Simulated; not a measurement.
CH2F2N2: geometry relaxation (part 2 of 2)

CH2F2N2; RKS PBE0-D4/def2-TZVP.

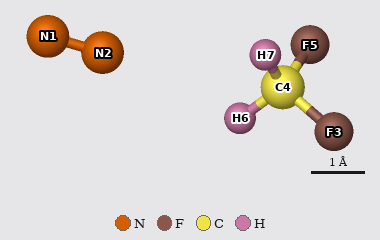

**Figure 1.** The geometry at step 40 of the log (ball-and-stick view, seen at a tilt; atoms are numbered from 1 in the order of the input).

### Trajectory as extended XYZ (Å, eV, eV/Å), 30 of the 77 frames kept, from step=1 to step=77
```
7
Properties=species:S:1:pos:R:3:forces:R:3 step=1 energy=-9477.74033
N    -0.6967   -0.0391   -2.9033    2.9593   0.1651   1.4329
N     0.3013    0.0168   -2.4161   -2.9633  -0.1660  -1.4672
F     0.1319    1.0597    1.8631   -0.0137  -0.4523  -0.2264
C     0.0744    0.0091    1.0017   -0.0506   0.0417  -0.5735
F     0.1524   -1.1549    1.7006   -0.0225   0.4797  -0.1583
H    -0.8994    0.0398    0.4576    0.5517  -0.0263   0.4483
H     0.9360    0.0685    0.2964   -0.4610  -0.0419   0.5442
7
Properties=species:S:1:pos:R:3:forces:R:3 step=4 energy=-9477.80393
N    -0.7004   -0.0420   -3.0856   -0.0965  -0.0064  -0.0580
N     0.2724    0.0166   -2.6003    0.0932   0.0060   0.0630
F     0.1348    1.0477    1.9297    0.0005  -0.0267  -0.0169
C     0.0802    0.0106    1.0641   -0.0026   0.0009  -0.0307
F     0.1545   -1.1427    1.7658   -0.0005   0.0294  -0.0133
H    -0.8802    0.0412    0.5387    0.0392  -0.0010   0.0233
H     0.9388    0.0687    0.3875   -0.0334  -0.0022   0.0324
7
Properties=species:S:1:pos:R:3:forces:R:3 step=6 energy=-9477.80443
N    -0.6976   -0.0428   -3.1014   -0.1150  -0.0077  -0.0726
N     0.2591    0.0172   -2.5856    0.1116   0.0073   0.0768
F     0.1323    1.0472    1.9298   -0.0006  -0.0061  -0.0042
C     0.0826    0.0106    1.0639    0.0040  -0.0004  -0.0082
F     0.1523   -1.1422    1.7663   -0.0009   0.0074  -0.0044
H    -0.8737    0.0415    0.5333    0.0104   0.0000   0.0051
H     0.9449    0.0684    0.3937   -0.0095  -0.0006   0.0074
7
Properties=species:S:1:pos:R:3:forces:R:3 step=9 energy=-9477.80578
N    -0.6830   -0.0443   -3.1424    0.0692   0.0042   0.0337
N     0.2217    0.0168   -2.5375   -0.0728  -0.0047  -0.0331
F     0.1295    1.0463    1.9301   -0.0008   0.0021   0.0005
C     0.0880    0.0111    1.0623    0.0055  -0.0002   0.0049
F     0.1498   -1.1424    1.7641   -0.0007  -0.0023  -0.0006
H    -0.8623    0.0432    0.5222   -0.0047   0.0005  -0.0026
H     0.9563    0.0692    0.4010    0.0042   0.0003  -0.0027
7
Properties=species:S:1:pos:R:3:forces:R:3 step=11 energy=-9477.80788
N    -0.6482   -0.0496   -3.2266    0.0795   0.0057   0.0579
N     0.1527    0.0155   -2.4901   -0.0834  -0.0063  -0.0605
F     0.1307    1.0435    1.9435   -0.0005   0.0004   0.0008
C     0.0956    0.0128    1.0698    0.0071  -0.0009   0.0015
F     0.1490   -1.1445    1.7661   -0.0011   0.0004  -0.0007
H    -0.8495    0.0494    0.5209   -0.0017   0.0003  -0.0002
H     0.9697    0.0729    0.4163    0.0001   0.0004   0.0013
7
Properties=species:S:1:pos:R:3:forces:R:3 step=14 energy=-9477.78327 accepted=F
N    -0.5280   -0.0556   -3.4032    1.3406   0.1874   2.5691
N    -0.0188    0.0159   -2.4207   -1.3441  -0.1882  -2.5766
F     0.1531    1.0420    1.9678    0.0034   0.0049   0.0108
C     0.1052    0.0141    1.0915   -0.0161   0.0048  -0.0163
F     0.1620   -1.1454    1.7837    0.0033  -0.0083   0.0088
H    -0.8454    0.0556    0.5522    0.0121  -0.0002   0.0024
H     0.9719    0.0734    0.4284    0.0007  -0.0003   0.0018
7
Properties=species:S:1:pos:R:3:forces:R:3 step=17 energy=-9477.73517 accepted=F
N    -0.4708   -0.0534   -3.4674    1.6090   0.2545   4.3305
N    -0.0819    0.0084   -2.4168   -1.6120  -0.2552  -4.3366
F     0.1714    1.0405    1.9819    0.0007   0.0015  -0.0049
C     0.1042    0.0157    1.1024    0.0297  -0.0145   0.0491
F     0.1754   -1.1462    1.7912   -0.0040   0.0108  -0.0129
H    -0.8574    0.0593    0.5850   -0.0026  -0.0001  -0.0214
H     0.9590    0.0758    0.4236   -0.0209   0.0030  -0.0037
7
Properties=species:S:1:pos:R:3:forces:R:3 step=19 energy=-9477.81203
N    -0.5458   -0.0574   -3.4226    0.0031  -0.0004  -0.0132
N    -0.0027    0.0146   -2.4811   -0.0062  -0.0002   0.0155
F     0.1525    1.0404    1.9869    0.0008  -0.0005   0.0007
C     0.1054    0.0150    1.1071    0.0045  -0.0031   0.0038
F     0.1616   -1.1466    1.7965    0.0000   0.0034  -0.0020
H    -0.8444    0.0580    0.5673   -0.0001   0.0004  -0.0042
H     0.9734    0.0760    0.4457   -0.0020   0.0005  -0.0006
7
Properties=species:S:1:pos:R:3:forces:R:3 step=22 energy=-9477.81305
N    -0.5037   -0.0577   -3.4545    0.0451   0.0060   0.0798
N    -0.0512    0.0117   -2.4653   -0.0479  -0.0066  -0.0786
F     0.1629    1.0391    1.9921    0.0036   0.0010   0.0021
C     0.1061    0.0157    1.1108   -0.0110   0.0037  -0.0130
F     0.1684   -1.1472    1.7970    0.0034  -0.0037   0.0019
H    -0.8490    0.0606    0.5801    0.0043  -0.0001   0.0021
H     0.9665    0.0777    0.4397    0.0025  -0.0003   0.0057
7
Properties=species:S:1:pos:R:3:forces:R:3 step=25 energy=-9477.81419
N    -0.4524   -0.0585   -3.4892    0.0226   0.0036   0.0551
N    -0.1287    0.0067   -2.4508   -0.0241  -0.0041  -0.0544
F     0.1650    1.0370    2.0008    0.0052  -0.0042   0.0048
C     0.1116    0.0173    1.1149   -0.0164  -0.0002  -0.0109
F     0.1688   -1.1491    1.7960    0.0053   0.0029   0.0051
H    -0.8402    0.0656    0.5791    0.0026   0.0014  -0.0015
H     0.9759    0.0810    0.4491    0.0047   0.0005   0.0017
7
Properties=species:S:1:pos:R:3:forces:R:3 step=27 energy=-9477.81444
N    -0.4384   -0.0610   -3.5005    0.0100   0.0013   0.0207
N    -0.1556    0.0044   -2.4505   -0.0108  -0.0018  -0.0193
F     0.1626    1.0340    2.0080    0.0009  -0.0010   0.0003
C     0.1144    0.0186    1.1168   -0.0043   0.0009   0.0005
F     0.1663   -1.1506    1.7936    0.0020  -0.0005   0.0002
H    -0.8333    0.0699    0.5743    0.0015   0.0014  -0.0008
H     0.9840    0.0846    0.4581    0.0006  -0.0003  -0.0016
7
Properties=species:S:1:pos:R:3:forces:R:3 step=30 energy=-9477.81487
N    -0.3809   -0.0657   -3.5099    0.0013  -0.0002   0.0000
N    -0.2214   -0.0009   -2.4343   -0.0011  -0.0003  -0.0001
F     0.1731    1.0283    2.0158    0.0005  -0.0009  -0.0002
C     0.1151    0.0213    1.1156    0.0001   0.0007   0.0012
F     0.1712   -1.1542    1.7811    0.0001   0.0000  -0.0009
H    -0.8366    0.0794    0.5813   -0.0001   0.0003   0.0005
H     0.9795    0.0919    0.4502   -0.0008   0.0004  -0.0005
7
Properties=species:S:1:pos:R:3:forces:R:3 step=32 energy=-9477.81458 accepted=F
N    -0.3317   -0.0812   -3.5172    0.0244   0.0215   0.3436
N    -0.2523   -0.0109   -2.4309   -0.0242  -0.0219  -0.3432
F     0.2004    1.0126    2.0400    0.0002  -0.0201  -0.0214
C     0.1090    0.0282    1.1168    0.0026   0.0011   0.0058
F     0.1839   -1.1639    1.7510   -0.0057   0.0208  -0.0134
H    -0.8603    0.1024    0.6159    0.0166  -0.0046   0.0126
H     0.9511    0.1128    0.4243   -0.0138   0.0032   0.0159
7
Properties=species:S:1:pos:R:3:forces:R:3 step=35 energy=-9477.81496
N    -0.3551   -0.0770   -3.5131    0.0061   0.0029   0.0522
N    -0.2362   -0.0065   -2.4323   -0.0060  -0.0034  -0.0520
F     0.1885    1.0177    2.0319    0.0006  -0.0070  -0.0067
C     0.1115    0.0259    1.1161    0.0012   0.0006   0.0034
F     0.1780   -1.1607    1.7609   -0.0021   0.0067  -0.0051
H    -0.8501    0.0947    0.6008    0.0045  -0.0015   0.0039
H     0.9634    0.1059    0.4356   -0.0042   0.0017   0.0042
7
Properties=species:S:1:pos:R:3:forces:R:3 step=38 energy=-9477.81509
N    -0.3328   -0.1158   -3.5071   -0.0021  -0.0030  -0.0211
N    -0.2430   -0.0203   -2.4258    0.0020   0.0024   0.0217
F     0.2088    0.9823    2.0803   -0.0035  -0.0386  -0.0355
C     0.1069    0.0404    1.1142    0.0066  -0.0061   0.0348
F     0.1807   -1.1802    1.6937   -0.0054   0.0491  -0.0224
H    -0.8651    0.1407    0.6238    0.0075  -0.0036   0.0106
H     0.9445    0.1529    0.4207   -0.0050  -0.0001   0.0120
7
Properties=species:S:1:pos:R:3:forces:R:3 step=40 energy=-9477.81521
N    -0.3314   -0.1474   -3.4971    0.0081   0.0142   0.1110
N    -0.2478   -0.0077   -2.4193   -0.0081  -0.0155  -0.1111
F     0.2072    0.9640    2.0997   -0.0015  -0.0251  -0.0244
C     0.1080    0.0460    1.1111    0.0010  -0.0045   0.0312
F     0.1761   -1.1878    1.6615   -0.0021   0.0311  -0.0147
H    -0.8615    0.1599    0.6191    0.0059  -0.0009   0.0033
H     0.9494    0.1730    0.4249   -0.0033   0.0007   0.0047
7
Properties=species:S:1:pos:R:3:forces:R:3 step=43 energy=-9477.81555
N    -0.3408   -0.1738   -3.4859   -0.0010  -0.0024  -0.0097
N    -0.2420   -0.0266   -2.4112    0.0012   0.0012   0.0099
F     0.2038    0.9305    2.1367   -0.0013   0.0008   0.0060
C     0.1094    0.0582    1.1084    0.0022   0.0058  -0.0207
F     0.1675   -1.1984    1.6034    0.0015  -0.0036   0.0010
H    -0.8552    0.1979    0.6131    0.0063   0.0013   0.0056
H     0.9572    0.2122    0.4353   -0.0089  -0.0031   0.0080
7
Properties=species:S:1:pos:R:3:forces:R:3 step=46 energy=-9477.81596
N    -0.3475   -0.2248   -3.4691    0.0055   0.0073   0.0493
N    -0.2338   -0.0344   -2.4023   -0.0053  -0.0089  -0.0481
F     0.2051    0.8817    2.1862   -0.0050  -0.0388  -0.0448
C     0.1095    0.0744    1.1043    0.0036  -0.0073   0.0274
F     0.1582   -1.2119    1.5213   -0.0006   0.0559  -0.0182
H    -0.8522    0.2505    0.6148    0.0097  -0.0023   0.0164
H     0.9606    0.2645    0.4446   -0.0079  -0.0059   0.0180
7
Properties=species:S:1:pos:R:3:forces:R:3 step=48 energy=-9477.81636
N    -0.3443   -0.2617   -3.4490    0.0053   0.0085   0.0500
N    -0.2342   -0.0416   -2.3876   -0.0051  -0.0105  -0.0491
F     0.2082    0.8425    2.2171   -0.0077  -0.0524  -0.0669
C     0.1091    0.0866    1.0984    0.0072  -0.0153   0.0428
F     0.1513   -1.2186    1.4553   -0.0003   0.0840  -0.0230
H    -0.8519    0.2898    0.6174    0.0182  -0.0040   0.0212
H     0.9617    0.3031    0.4484   -0.0176  -0.0102   0.0250
7
Properties=species:S:1:pos:R:3:forces:R:3 step=51 energy=-9477.81813
N    -0.3352   -0.3484   -3.3964    0.0100   0.0207   0.0980
N    -0.2293   -0.0796   -2.3455   -0.0098  -0.0231  -0.0964
F     0.2202    0.7270    2.2881   -0.0066  -0.0490  -0.0866
C     0.1062    0.1206    1.0825    0.0058  -0.0497   0.0982
F     0.1333   -1.2202    1.2710   -0.0045   0.1014  -0.0179
H    -0.8542    0.3948    0.6388    0.0046  -0.0029   0.0028
H     0.9590    0.4058    0.4614    0.0006   0.0026   0.0020
7
Properties=species:S:1:pos:R:3:forces:R:3 step=53 energy=-9477.81904
N    -0.3332   -0.3834   -3.3819   -0.0013  -0.0083  -0.0139
N    -0.2293   -0.0732   -2.3430    0.0016   0.0056   0.0169
F     0.2222    0.6925    2.3041    0.0002   0.0066   0.0018
C     0.1060    0.1281    1.0813   -0.0004   0.0005  -0.0052
F     0.1286   -1.2158    1.2253   -0.0012  -0.0040  -0.0126
H    -0.8530    0.4202    0.6457   -0.0019  -0.0002   0.0067
H     0.9587    0.4316    0.4683    0.0030  -0.0002   0.0064
7
Properties=species:S:1:pos:R:3:forces:R:3 step=56 energy=-9477.82140
N    -0.3231   -0.4916   -3.2952   -0.0065  -0.0340  -0.0683
N    -0.2238   -0.0893   -2.2883    0.0065   0.0323   0.0687
F     0.2285    0.5546    2.3487   -0.0105  -0.0473  -0.1146
C     0.1033    0.1615    1.0584    0.0035  -0.0426   0.0527
F     0.1079   -1.1927    1.0176   -0.0014   0.1290   0.0079
H    -0.8528    0.5232    0.6691    0.0248  -0.0203   0.0251
H     0.9599    0.5343    0.4896   -0.0165  -0.0172   0.0286
7
Properties=species:S:1:pos:R:3:forces:R:3 step=59 energy=-9477.81319 accepted=F
N    -0.3155   -0.6010   -3.2322    0.1403   0.9156   1.4641
N    -0.2265   -0.0191   -2.3023   -0.1400  -0.9197  -1.4609
F     0.2305    0.4813    2.3623   -0.0035  -0.0093  -0.0341
C     0.1026    0.1732    1.0515    0.0039  -0.0150   0.0281
F     0.0984   -1.1737    0.9251   -0.0001   0.0284  -0.0050
H    -0.8510    0.5640    0.6875   -0.0015   0.0007   0.0037
H     0.9615    0.5753    0.5081    0.0009  -0.0007   0.0040
7
Properties=species:S:1:pos:R:3:forces:R:3 step=61 energy=-9477.82231 accepted=F
N    -0.3177   -0.5701   -3.2506    0.0390   0.2188   0.4049
N    -0.2256   -0.0469   -2.2963   -0.0387  -0.2216  -0.4023
F     0.2301    0.4957    2.3602   -0.0016  -0.0073  -0.0151
C     0.1028    0.1718    1.0535    0.0015  -0.0019   0.0089
F     0.1002   -1.1762    0.9429   -0.0003   0.0135  -0.0035
H    -0.8511    0.5572    0.6847    0.0005  -0.0004   0.0035
H     0.9613    0.5685    0.5054   -0.0004  -0.0010   0.0037
7
Properties=species:S:1:pos:R:3:forces:R:3 step=64 energy=-9477.82340
N    -0.3166   -0.5935   -3.2302    0.0120   0.0662   0.1217
N    -0.2238   -0.0510   -2.2893   -0.0118  -0.0681  -0.1196
F     0.2304    0.4632    2.3654   -0.0023  -0.0089  -0.0218
C     0.1024    0.1790    1.0495    0.0018  -0.0080   0.0107
F     0.0960   -1.1653    0.8985    0.0000   0.0236   0.0002
H    -0.8505    0.5780    0.6924    0.0016  -0.0022   0.0042
H     0.9621    0.5895    0.5136   -0.0012  -0.0027   0.0046
7
Properties=species:S:1:pos:R:3:forces:R:3 step=67 energy=-9477.82408
N    -0.3098   -0.6515   -3.1767   -0.0001  -0.0024  -0.0019
N    -0.2258   -0.0210   -2.2925    0.0002   0.0001   0.0037
F     0.2310    0.4132    2.3680   -0.0001   0.0010  -0.0005
C     0.1016    0.1872    1.0416    0.0010  -0.0064   0.0073
F     0.0893   -1.1490    0.8330   -0.0007   0.0012  -0.0063
H    -0.8497    0.6050    0.7027   -0.0001   0.0033  -0.0012
H     0.9634    0.6161    0.5239   -0.0003   0.0033  -0.0011
7
Properties=species:S:1:pos:R:3:forces:R:3 step=69 energy=-9477.82429
N    -0.3068   -0.6729   -3.1626    0.0039   0.0283   0.0421
N    -0.2268   -0.0304   -2.2863   -0.0039  -0.0283  -0.0423
F     0.2320    0.3796    2.3722   -0.0016  -0.0043  -0.0163
C     0.1014    0.1948    1.0393    0.0005  -0.0093   0.0066
F     0.0846   -1.1346    0.7893    0.0003   0.0177   0.0043
H    -0.8486    0.6264    0.7135    0.0015  -0.0020   0.0027
H     0.9642    0.6370    0.5345   -0.0007  -0.0020   0.0029
7
Properties=species:S:1:pos:R:3:forces:R:3 step=72 energy=-9477.82438
N    -0.3042   -0.7061   -3.1350    0.0082   0.0737   0.0906
N    -0.2272   -0.0153   -2.2954   -0.0083  -0.0735  -0.0906
F     0.2325    0.3502    2.3738   -0.0008  -0.0016  -0.0072
C     0.1011    0.1996    1.0369    0.0007   0.0002   0.0042
F     0.0809   -1.1227    0.7534    0.0001   0.0045   0.0013
H    -0.8480    0.6417    0.7227    0.0000  -0.0016   0.0009
H     0.9648    0.6525    0.5433    0.0000  -0.0016   0.0009
7
Properties=species:S:1:pos:R:3:forces:R:3 step=74 energy=-9477.82443
N    -0.3045   -0.7073   -3.1304   -0.0007  -0.0064  -0.0071
N    -0.2265   -0.0127   -2.2951    0.0007   0.0063   0.0069
F     0.2321    0.3498    2.3728   -0.0002  -0.0008  -0.0014
C     0.1010    0.1994    1.0360    0.0001   0.0002   0.0007
F     0.0811   -1.1228    0.7523    0.0001   0.0011   0.0004
H    -0.8481    0.6413    0.7216    0.0008  -0.0003   0.0001
H     0.9649    0.6523    0.5426   -0.0007  -0.0003   0.0003
7
Properties=species:S:1:pos:R:3:forces:R:3 step=77 energy=-9477.82443
N    -0.3046   -0.7153   -3.1243    0.0002   0.0016   0.0019
N    -0.2264   -0.0092   -2.2986   -0.0002  -0.0016  -0.0019
F     0.2316    0.3428    2.3735    0.0000   0.0000   0.0002
C     0.1011    0.2006    1.0358   -0.0001  -0.0003  -0.0003
F     0.0807   -1.1199    0.7442    0.0000   0.0001   0.0000
H    -0.8477    0.6448    0.7237   -0.0001   0.0001   0.0000
H     0.9654    0.6561    0.5455    0.0001   0.0001   0.0000
```

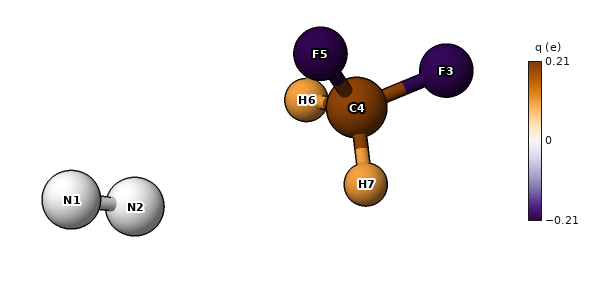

**Figure 2.** Mulliken charges, as the colour of each atom (ball-and-stick view, seen at a tilt; atoms are numbered from 1 in the order of the input; Mulliken charges depend strongly on the basis). By element: N 0.00, F −0.20, C +0.20 and H +0.10 e.

This output came from the following input.

### The input
```yaml
crystal:
  periodic: [false, false, false]
  atoms:
    - {symbol: N, position_ang: [-0.696682, -0.039059, -2.903300]}
    - {symbol: N, position_ang: [0.301271, 0.016795, -2.416138]}
    - {symbol: F, position_ang: [0.131938, 1.059749, 1.863082]}
    - {symbol: C, position_ang: [0.074418, 0.009091, 1.001651]}
    - {symbol: F, position_ang: [0.152449, -1.154879, 1.700634]}
    - {symbol: H, position_ang: [-0.899382, 0.039823, 0.457565]}
    - {symbol: H, position_ang: [0.935988, 0.068480, 0.296406]}
basis:
  gaussian: {orbitals: def2-TZVP}
hamiltonian: {xc: pbe0, dispersion: d4}
relax: {f_tol: 0.005, max_steps: 200}
```

Launched with:
```bash
dft run in.yaml --threads 4 --pin off --events-out ev --progress --plain --max-ram 9574MiB
```

### Results in brief

| quantity | value |
| --- | --- |
| outcome | converged |
| total energy | −9477.8245 eV |
| mean-field energy | −9477.7679 eV |
| dispersion energy | −0.0565 eV |
| SCF solution under orbital rotations | stable |
| largest force (length of the vector) at the end | 0.002 eV/Å |
| dipole moment | 1.88 D |
| hardware | 4 threads of Intel Xeon, 31 GiB of memory available, shared host |
| wall time | 58 s (CPU time 3.1 min) |
| peak memory | 0.36 GiB |
